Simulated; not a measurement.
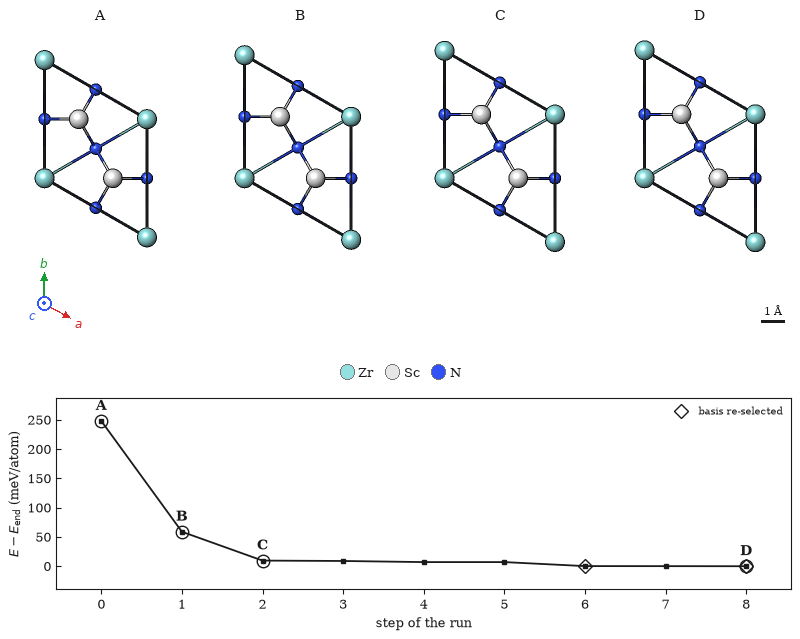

Frames of a relaxation of a crystal of ZrSc2N3 (built on the ScCo3B2 type), marked on the history of the run. The picture is a ball-and-stick view of the cell of the calculation, seen along the c axis.

Case: ScCo3B2 type (P6/mmm, No. 191).

Method: DFT PBE, scalar-relativistic, plane waves, PAW. (plane-wave cutoff 420 eV; k-point mesh 12 × 12 × 12; occupations gaussian; smearing width 0.1 eV; no spin polarisation; cell and atoms relaxed; force threshold 0.01 eV/Å; at most 80 steps)

Q: Describe the path.

A: The atoms keep their places relative to the cell (all moves are under 0.005 Å). The volume changes by +6.7 %, with a = b 5.212 → 5.641 Å (+8.2 %), c 3.174 → 2.892 Å (−8.9 %). Among the contacts that change: Zr–Zr 3.174 → 2.892 Å, Sc–Sc 3.174 → 2.892 Å, Sc–Sc 3.009 → 3.257 Å, Sc–Zr 3.009 → 3.257 Å. Among the angles between lasting bonds that change: Sc–N–Sc 93.0° → 83.2°, N–Sc–N 93.0° → 83.2°, Sc–N–Sc 87.0° → 96.8°. The space group stays P6/mmm (No. 191). Over 6 accepted moves (8 points after the start) the energy falls by 248 meV per atom. All forces vanish by symmetry, so only the cell relaxes. The pressure goes from 3.90 to 0.04 GPa. At 2 points the geometry stayed and the basis and grid were re-selected for the new cell (energy shift of 6.8 meV per atom at most each time). Energy changes below include the shifts from bases selected anew. From step 0 to 1: volume +3.0 %, energy −189 meV per atom. From step 1 to 2: volume +1.7 %, energy −49.3 meV per atom. From step 2 to 8: volume +1.9 %, energy −9.6 meV per atom.

```json
{"step": "0", "E − E(0), meV/atom": "0.00", "pressure, GPa": "3.90", "volume, Å³/atom": "12.445", "note": ""}
{"step": "1", "E − E(0), meV/atom": "-189.19", "pressure, GPa": "1.98", "volume, Å³/atom": "12.814", "note": ""}
{"step": "2", "E − E(0), meV/atom": "-238.46", "pressure, GPa": "2.76", "volume, Å³/atom": "13.035", "note": ""}
{"step": "3", "E − E(0), meV/atom": "-239.15", "pressure, GPa": "-2.30", "volume, Å³/atom": "13.412", "note": ""}
{"step": "4", "E − E(0), meV/atom": "-241.04", "pressure, GPa": "-0.01", "volume, Å³/atom": "13.217", "note": ""}
{"step": "5", "E − E(0), meV/atom": "-241.04", "pressure, GPa": "0.00", "volume, Å³/atom": "13.216", "note": ""}
{"step": "6", "E − E(0), meV/atom": "-247.87", "pressure, GPa": "0.59", "volume, Å³/atom": "13.216", "note": "same geometry, new basis"}
{"step": "7", "E − E(0), meV/atom": "-247.97", "pressure, GPa": "0.03", "volume, Å³/atom": "13.281", "note": ""}
{"step": "8", "E − E(0), meV/atom": "-248.11", "pressure, GPa": "0.04", "volume, Å³/atom": "13.281", "note": "same geometry, new basis"}
```

The PBE cell relaxation behind this (6 atoms in its input) needed 2.7 min (wall time) on one thread of Arm Neoverse V2, with a peak memory of 0.55 GiB. Command: `dft run input.yaml --threads 1 --pin off --max-ram 2560MiB --backend cpu --events-out ev --progress --plain --runs-dir out`. The host was shared with other jobs. The program was a development build.
